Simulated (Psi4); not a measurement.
**Field calculation of TiH$_{4}$**

TiH$_{4}$, SMILES [H][Ti]([H])([H])[H], computed with SCS-OMP2/6-31G**, RHF, in an applied electric field (Psi4 1.11).

The geometry comes from this level: GFN2-xTB.

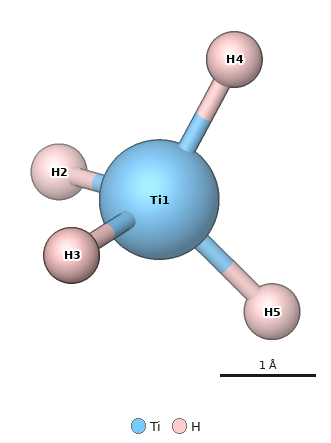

Fig. 1: The input geometry (ball-and-stick view, seen at a tilt; atoms are numbered from 1 in the order of the input). Sticks mark near contacts. Bond lengths as drawn: H–Ti 1.73 Å.

Input (job.in)
```
memory 1.6 GB

molecule {
  Ti
  H 1 r2
  H 1 r3 2 a3
  H 1 r4 3 a4 2 d4
  H 1 r5 4 a5 2 d5

  r2 = 1.731234
  r3 = 1.731228
  a3 = 109.42929
  r4 = 1.731227
  a4 = 109.50807
  d4 = 119.9566
  r5 = 1.731183
  a5 = 109.44722
  d5 = 120.02549
  symmetry c1
  no_reorient
  no_com
}

set basis 6-31G**
set reference rhf
set scf_type disk_df
set mp2_type conv
set perturb_h true
set perturb_with dipole
set perturb_dipole [-0.0, -0.001, -0.0]

energy('scs-omp2')
```

Run as:
```bash
psi4 -n 1 job.in job.out
```

Log
```
Psi4 1.11 release

   => Loading Basis Set <=

    Name: 6-31G**
    Role: ORBITAL
    Keyword: BASIS

         ---------------------------------------------------------
                                   SCF
                              RHF Reference
                        1 Threads,   1525 MiB Core
         ---------------------------------------------------------

  ==> Geometry <==

    Molecular point group: c1
    Full point group: C1

    Geometry (in Angstrom), charge = 0, multiplicity = 1:

       Center              X                  Y                   Z               Mass
    ------------   -----------------  -----------------  -----------------  -----------------
         TI           0.000020309511    -0.000000934067    -0.000014544722    47.947941980000
         H            0.000020309511    -0.000000934067     1.731219455278     1.007825032230
         H            0.000020309511     1.632638360411    -0.575895888498     1.007825032230
         H           -1.413816539735    -0.816258535937    -0.576153257736     1.007825032230
         H            1.412809682326    -0.816334451535    -0.578478334261     1.007825032230

  Running in c1 symmetry.

  Rotational constants: A =      2.09376  B =      2.09311  C =      2.09170 [cm^-1]
  Rotational constants: A =  62769.23142  B =  62749.87307  C =  62707.55600 [MHz]
  Nuclear repulsion =   28.021841188385434

  Charge       = 0
  Multiplicity = 1
  Electrons    = 26
  Nalpha       = 13
  Nbeta        = 13

  ==> Algorithm <==

  SCF Algorithm Type is DISK_DF.
  DIIS enabled.
  MOM disabled.
  Fractional occupation disabled.
  Guess Type is SAD.
  Energy threshold   = 1.00e-08
  Density threshold  = 1.00e-08
  Integral threshold = 1.00e-12

  ==> Primary Basis <==

  Basis Set: 6-31G**
    Blend: 6-31G**
    Number of shells: 24
    Number of basis functions: 59
    Number of Cartesian functions: 59
    Spherical Harmonics?: false
    Max angular momentum: 3

   => Loading Basis Set <=

    Name: (6-31G** AUX)
    Role: JKFIT
    Keyword: DF_BASIS_SCF

  ==> Integral Setup <==

  ==> DiskDFJK: Density-Fitted J/K Matrices <==

    J tasked:                  Yes
    K tasked:                  Yes
    wK tasked:                  No
    Integrals threads:           1
    Memory [MiB]:             1144
    Algorithm:                Core
    Integral Cache:           NONE
    Schwarz Cutoff:          1E-12
    Fitting Condition:       1E-10

   => Auxiliary Basis Set <=

  Basis Set: (6-31G** AUX)
    Blend: CC-PVDZ-JKFIT + DEF2-UNIVERSAL-JKFIT
    Number of shells: 94
    Number of basis functions: 477
    Number of Cartesian functions: 477
    Spherical Harmonics?: false
    Max angular momentum: 6

  Perturbing V by -0.001000 mu(y).
  Minimum eigenvalue in the overlap matrix is 5.8839394037E-03.
  Reciprocal condition number of the overlap matrix is 1.1471611296E-03.
    Using symmetric orthogonalization.

  ==> Pre-Iterations <==

  SCF Guess: Superposition of Atomic Densities via on-the-fly atomic UHF (no occupation information).

   -------------------------
    Irrep   Nso     Nmo
   -------------------------
     A         59      59
   -------------------------
    Total      59      59
   -------------------------

  ==> Iterations <==

                           Total Energy        Delta E     RMS |[F,P]|

   @DF-RHF iter SAD:  -849.49246781379202   -8.49492e+02   0.00000e+00
   @DF-RHF iter   1:  -850.38429520907346   -8.91827e-01   8.68220e-03 DIIS/ADIIS
   @DF-RHF iter   2:  -850.40334844635140   -1.90532e-02   1.01759e-02 DIIS/ADIIS
   @DF-RHF iter   3:  -850.53187359573178   -1.28525e-01   4.76518e-04 DIIS/ADIIS
   @DF-RHF iter   4:  -850.53237743474892   -5.03839e-04   1.08605e-04 DIIS/ADIIS
   @DF-RHF iter   5:  -850.53240964581528   -3.22111e-05   1.59348e-05 DIIS
   @DF-RHF iter   6:  -850.53241013415504   -4.88340e-07   7.04027e-06 DIIS
   @DF-RHF iter   7:  -850.53241020771713   -7.35621e-08   1.39706e-06 DIIS
   @DF-RHF iter   8:  -850.53241021385452   -6.13738e-09   3.54981e-07 DIIS
   @DF-RHF iter   9:  -850.53241021513338   -1.27886e-09   1.59474e-07 DIIS
   @DF-RHF iter  10:  -850.53241021541487   -2.81489e-10   3.97278e-08 DIIS
   @DF-RHF iter  11:  -850.53241021543829   -2.34195e-11   5.36277e-09 DIIS
  Energy and wave function converged.

  ==> Post-Iterations <==

    Orbital Energies [Eh]
    ---------------------

    Doubly Occupied:

       1A   -183.464911     2A    -21.659852     3A    -18.026683
       4A    -18.026670     5A    -18.026642     6A     -3.048580
       7A     -1.959531     8A     -1.959493     9A     -1.959409
      10A     -0.484518    11A     -0.452801    12A     -0.452480
      13A     -0.451708

    Virtual:

      14A      0.023655    15A      0.024380    16A      0.024647
      17A      0.081714    18A      0.081750    19A      0.099073
      20A      0.135968    21A      0.136299    22A      0.136390
      23A      0.274347    24A      0.274480    25A      0.274521
      26A      0.296038    27A      0.617181    28A      1.010987
      29A      1.010989    30A      1.013963    31A      1.014334
      32A      1.015042    33A      1.201698    34A      1.365128
      35A      1.365259    36A      1.365636    37A      1.823848
      38A      1.823918    39A      1.824153    40A      2.041138
      41A      2.041310    42A      2.041487    43A      2.043557
      44A      2.191591    45A      2.191642    46A      2.191809
      47A      2.467431    48A      2.467847    49A      2.467968
      50A      2.508196    51A      2.508447    52A      2.544736
      53A      2.545083    54A      2.545124    55A      3.135457
      56A      3.135643    57A      3.136412    58A      3.233303
      59A      5.480088

    Final Occupation by Irrep:
              A
    DOCC [    13 ]
    NA   [    13 ]
    NB   [    13 ]

  @DF-RHF Final Energy:  -850.53241021543829

   => Energetics <=

    Nuclear Repulsion Energy =             28.0218411883854337
    One-Electron Energy =               -1217.1619425413091449
    Two-Electron Energy =                 338.6076911374854035
    Total Energy =                       -850.5324102154382899

Computation Completed

Properties will be evaluated at   0.000000,   0.000000,   0.000000 [a0]

Properties computed using the SCF density matrix

 Multipole Moments:

 ------------------------------------------------------------------------------------
     Multipole            Electronic (a.u.)      Nuclear  (a.u.)        Total (a.u.)
 ------------------------------------------------------------------------------------

 L = 1.  Multiply by 2.5417464519 to convert [e a0] to [Debye]
 Dipole X            :          0.0016216           -0.0009816            0.0006401
 Dipole Y            :          0.0398166            0.0000451            0.0398618
 Dipole Z            :         -0.0012018            0.0007030           -0.0004988
 Magnitude           :                                                    0.0398700

 ------------------------------------------------------------------------------------

	total time  =          1 seconds =       0.02 minutes
 MINTS: Wrapper to libmints.

   Calculation information:
      Number of threads:                 1
      Number of atoms:                   5
      Number of AO shells:              24
      Number of SO shells:              24
      Number of primitives:             63
      Number of atomic orbitals:        59
      Number of basis functions:        59

      Number of irreps:                  1
      Integral cutoff                 1.00e-12
      Number of functions per irrep: [  59 ]

 OEINTS: Overlap, kinetic, potential, dipole, and quadrupole integrals
         stored in file 35.

      Computing two-electron integrals...done
      Computed 1039104 non-zero two-electron integrals.
        Stored in file 33.

  Module OCC Options:
  ----------------------------------------------------------------------------
  ACTIVE                        => (empty)
  BASIS_RELATIVISTIC            => (empty)
  BENCH                         => (empty)
  CACHELEVEL                    => (empty)
  CCL_ENERGY                    => (empty)
  CC_MAXITER                    => (empty)
  CC_TYPE                       => (empty)
  CEPA_OS_SCALE                 => (empty)
  CEPA_SOS_SCALE                => (empty)
  CEPA_SS_SCALE                 => (empty)
  CEPA_TYPE                     => (empty)
  CI_TYPE                       => (empty)
  CUBEPROP_BASIS_FUNCTIONS      => (empty)
  CUBEPROP_FILEPATH             => (empty)
  CUBEPROP_ISOCONTOUR_THRESHOLD => (empty)
  CUBEPROP_ORBITALS             => (empty)
  CUBEPROP_TASKS                => (empty)
  CUBIC_BASIS_TOLERANCE         => (empty)
  CUBIC_BLOCK_MAX_POINTS        => (empty)
  CUBIC_GRID_OVERAGE            => (empty)
  CUBIC_GRID_SPACING            => (empty)
  CUTOFF                        => (empty)
  DDX                           => (empty)
  DEBUG                         => (empty)
  DERTYPE                       => (empty)
  DF_BASIS_CC                   => (empty)
  DIE_IF_NOT_CONVERGED          => (empty)
  DIIS_MAX_VECS                 => (empty)
  DIIS_MIN_VECS                 => (empty)
  DKH_ORDER                     => (empty)
  DOCC                          => (empty)
  DO_DIIS                       => (empty)
  DO_LEVEL_SHIFT                => (empty)
  DO_SCS                        => (empty)
  DO_SOS                        => (empty)
  E3_SCALE                      => (empty)
  EA_POLES                      => (empty)
  EKT_EA                        => (empty)
  EKT_IP                        => (empty)
  EP_EA_POLES                   => (empty)
  EP_IP_POLES                   => (empty)
  EP_MAXITER                    => (empty)
  EXTERNAL_POTENTIAL_SYMMETRY   => (empty)
  E_CONVERGENCE                 => 1e-06           !
  FREEZE_CORE                   => (empty)
  FREEZE_CORE_POLICY            => (empty)
  FROZEN_DOCC                   => (empty)
  FROZEN_UOCC                   => (empty)
  INTEGRAL_PACKAGE              => (empty)
  IP_POLES                      => (empty)
  LEVEL_SHIFT                   => (empty)
  LITERAL_CFOUR                 => (empty)
  LS_THC_BASIS_TOLERANCE        => (empty)
  LS_THC_DF                     => (empty)
  LS_THC_PRUNING_SCHEME         => (empty)
  LS_THC_RADIAL_POINTS          => (empty)
  LS_THC_SPHERICAL_POINTS       => (empty)
  LS_THC_S_EPSILON              => (empty)
  LS_THC_WEIGHTS_TOLERANCE      => (empty)
  MAT_NUM_COLUMN_PRINT          => (empty)
  MAX_MOGRAD_CONVERGENCE        => (empty)
  MAX_RADIAL_MOMENT             => (empty)
  MBIS_D_CONVERGENCE            => (empty)
  MBIS_MAXITER                  => (empty)
  MBIS_PRUNING_SCHEME           => (empty)
  MBIS_RADIAL_POINTS            => (empty)
  MBIS_SPHERICAL_POINTS         => (empty)
  MOGRAD_DAMPING                => (empty)
  MOLDEN_WITH_VIRTUAL           => (empty)
  MO_MAXITER                    => (empty)
  MO_READ                       => (empty)
  MO_STEP_MAX                   => (empty)
  MO_WRITE                      => (empty)
  MP2_OS_SCALE                  => (empty)
  MP2_SOS_SCALE                 => (empty)
  MP2_SOS_SCALE2                => (empty)
  MP2_SS_SCALE                  => (empty)
  MP2_TYPE                      => CONV            !
  MP_TYPE                       => (empty)
  NAT_ORBS                      => (empty)
  NUM_FROZEN_DOCC               => (empty)
  NUM_FROZEN_UOCC               => (empty)
  NUM_GPUS                      => (empty)
  OCC_ORBS_PRINT                => (empty)
  OEPROP                        => (empty)
  OPT_METHOD                    => (empty)
  ORBITAL_OPTIMIZER_PACKAGE     => (empty)
  ORB_OPT                       => TRUE            !
  ORB_RESP_SOLVER               => (empty)
  ORTH_TYPE                     => (empty)
  OS_SCALE                      => (empty)
  PARENT_SYMMETRY               => (empty)
  PCG_BETA_TYPE                 => (empty)
  PCG_CONVERGENCE               => (empty)
  PCG_MAXITER                   => (empty)
  PCM                           => (empty)
  PE                            => (empty)
  PRINT                         => (empty)
  PRINT_NOONS                   => (empty)
  PROPERTIES                    => (empty)
  PROPERTIES_ORIGIN             => (empty)
  PUREAM                        => (empty)
  QC_MODULE                     => (empty)
  RAS1                          => (empty)
  RAS2                          => (empty)
  RAS3                          => (empty)
  RAS4                          => (empty)
  RELATIVISTIC                  => (empty)
  RELAXED                       => (empty)
  REMP_A                        => (empty)
  RESTRICTED_DOCC               => (empty)
  RESTRICTED_UOCC               => (empty)
  RMS_MOGRAD_CONVERGENCE        => (empty)
  R_CONVERGENCE                 => (empty)
  SCF_TYPE                      => DISK_DF         !
  SCREENING                     => (empty)
  SCS_TYPE                      => (empty)
  SOCC                          => (empty)
  SOS_TYPE                      => (empty)
  SPIN_SCALE_TYPE               => SCS             !
  SS_SCALE                      => (empty)
  SYMMETRIZE                    => (empty)
  TPDM_ABCD_TYPE                => (empty)
  WFN                           => (empty)
  WFN_TYPE                      => OMP2            !
  WRITER_FILE_LABEL             => (empty)
  ZORA_BASIS_TOLERANCE          => (empty)
  ZORA_NR_DEBUG                 => (empty)
  ZORA_PRUNING_SCHEME           => (empty)
  ZORA_RADIAL_POINTS            => (empty)
  ZORA_SPHERICAL_POINTS         => (empty)

 ==============================================================================
 ==============================================================================
 ==============================================================================

                             OMP2 (OO-MP2)

 ==============================================================================
 ==============================================================================
 ==============================================================================

	For this energy convergence, default RMS orbital gradient is:     3.16e-07
	For this energy convergence, default MAX orbital gradient is:     2.00e-06
	MO spaces per irreps...

	IRREP   FC    OCC   VIR  FV
	==============================
	   A     0    13    46    0
	==============================

	Memory is   1600 MB
	Cost of iabc is      8 MB
	Cost of abcd is     32 MB
	Switching to the incore algorithm for iabc..
	Switching to the incore algorithm for abcd..

	Computing MP2 energy using SCF MOs (Canonical MP2)...
	==============================================================================
	Nuclear Repulsion Energy (a.u.)    :    28.02184118838543
	SCF Energy (a.u.)                  :  -850.53241021543829
	REF Energy (a.u.)                  :  -850.53241671491128
	Alpha-Alpha Contribution (a.u.)    :    -0.04920120385442
	Alpha-Beta Contribution (a.u.)     :    -0.29192091653423
	Beta-Beta Contribution (a.u.)      :    -0.04920120385442
	Scaled_SS Correlation Energy (a.u.):    -0.03280080256961
	Scaled_OS Correlation Energy (a.u.):    -0.35030509984108
	SCS-MP2 Total Energy (a.u.)        :  -850.91552261732204
	SOS-MP2 Total Energy (a.u.)        :  -850.91191390640574
	SCSN-MP2 Total Energy (a.u.)       :  -850.70560495247878
	SCS-MP2-VDW Total Energy (a.u.)    :  -850.95527669192950
	SOS-PI-MP2 Total Energy (a.u.)     :  -850.94110599805924
	MP2 Correlation Energy (a.u.)      :    -0.39032332424306
	MP2 Total Energy (a.u.)            :  -850.92274003915429
	==============================================================================

	Number of independent-pairs: 598

 ==============================================================================
 ================ Performing OMP2 iterations... ===============================
 ==============================================================================
	            Minimizing MP2-L Functional
	            ---------------------------
 Iter       E_total           DE           RMS MO Grad      MAX MO Grad      RMS T2
 ----    ---------------    ----------     -----------      -----------     ----------
   1     -850.9309799851     -8.24e-03       4.94e-03         3.93e-02        4.03e-05
   2     -850.9324720036     -1.49e-03       4.06e-03         2.73e-02        8.86e-06
   3     -850.9345692496     -2.10e-03       1.22e-03         9.47e-03        9.29e-06
   4     -850.9344160094      1.53e-04       1.48e-04         1.17e-03        2.21e-06
   5     -850.9359751481     -1.56e-03       1.62e-04         1.21e-03        6.33e-07
   6     -850.9352436920      7.31e-04       1.26e-04         1.05e-03        4.12e-07
   7     -850.9359004766     -6.57e-04       8.44e-06         7.04e-05        7.52e-08
   8     -850.9357527179      1.48e-04       1.61e-05         1.38e-04        2.88e-08
   9     -850.9358056085     -5.29e-05       1.62e-06         1.84e-05        3.43e-09
  10     -850.9357711577      3.45e-05       2.55e-06         2.15e-05        3.49e-09
  11     -850.9357774259     -6.27e-06       2.02e-07         1.68e-06        1.43e-09
  12     -850.9357736960      3.73e-06       1.45e-07         1.52e-06        7.07e-10
  13     -850.9357725793      1.12e-06       2.57e-07         2.00e-06        4.57e-10
  14     -850.9357734848     -9.05e-07       1.40e-07         1.12e-06        3.49e-10

 ==============================================================================
 ======================== OMP2 ITERATIONS ARE CONVERGED =======================
 ==============================================================================

	Computing MP2 energy using optimized MOs...
	==============================================================================
	Nuclear Repulsion Energy (a.u.)    :    28.02184118838543
	SCF Energy (a.u.)                  :  -850.53241021543829
	REF Energy (a.u.)                  :  -850.51799636611952
	Alpha-Alpha Contribution (a.u.)    :    -0.05333635287626
	Alpha-Beta Contribution (a.u.)     :    -0.31110356445298
	Beta-Beta Contribution (a.u.)      :    -0.05333635287626
	Scaled_SS Correlation Energy (a.u.):    -0.03555756858417
	Scaled_OS Correlation Energy (a.u.):    -0.37332427734357
	SCS-MP2 Total Energy (a.u.)        :  -850.92687821204731
	SOS-MP2 Total Energy (a.u.)        :  -850.89132064346313
	SCSN-MP2 Total Energy (a.u.)       :  -850.70574032824391
	SCS-MP2-VDW Total Energy (a.u.)    :  -850.96954528149547
	SOS-PI-MP2 Total Energy (a.u.)     :  -850.95354135635364
	MP2 Correlation Energy (a.u.)      :    -0.41777627020549
	MP2 Total Energy (a.u.)            :  -850.93577263632505
	==============================================================================

	==============================================================================
	================ OMP2 FINAL RESULTS ==========================================
	==============================================================================
	Nuclear Repulsion Energy (a.u.)    :    28.02184118838543
	SCF Energy (a.u.)                  :  -850.53241021543829
	REF Energy (a.u.)                  :  -850.51799636611952
	SCS-OMP2 Total Energy (a.u.)       :  -850.92687821204731
	SOS-OMP2 Total Energy (a.u.)       :  -850.89132064346313
	OMP2 Correlation Energy (a.u.)     :    -0.40336326934380
	Eomp2 - Eref (a.u.)                :    -0.41777711866257
	OMP2 Total Energy (a.u.)           :  -850.93577348478209
	==============================================================================

	total time  =          8 seconds =       0.13 minutes

    Psi4 run time: 0:00:08.85
```

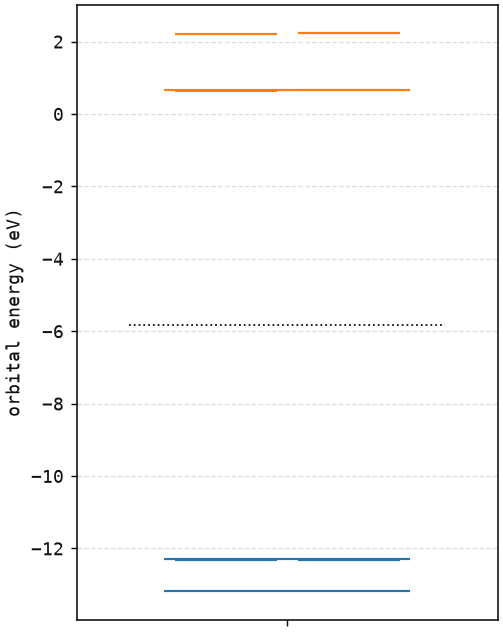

Fig. 2: Orbital energies near the frontier (SCF reference); the dotted line parts filled from empty levels, and levels within 0.02 eV of each other stand side by side. Highest filled −12.29 eV, lowest empty 0.64 eV, 12.93 eV apart.

Key numbers

```tsv
quantity	value
outcome	converged
total energy	−850.926878 hartree
SCF energy	−850.532410 hartree
MP2 energy	−850.922740 hartree
correlation energy	−0.394468 hartree
basis functions	59
HOMO of the SCF reference	−12.29 eV
LUMO of the SCF reference	0.64 eV
hardware	1 thread of AMD EPYC (Zen 3), 24 GiB of memory available, shared host
wall time	10 s
peak memory	0.27 GiB
```
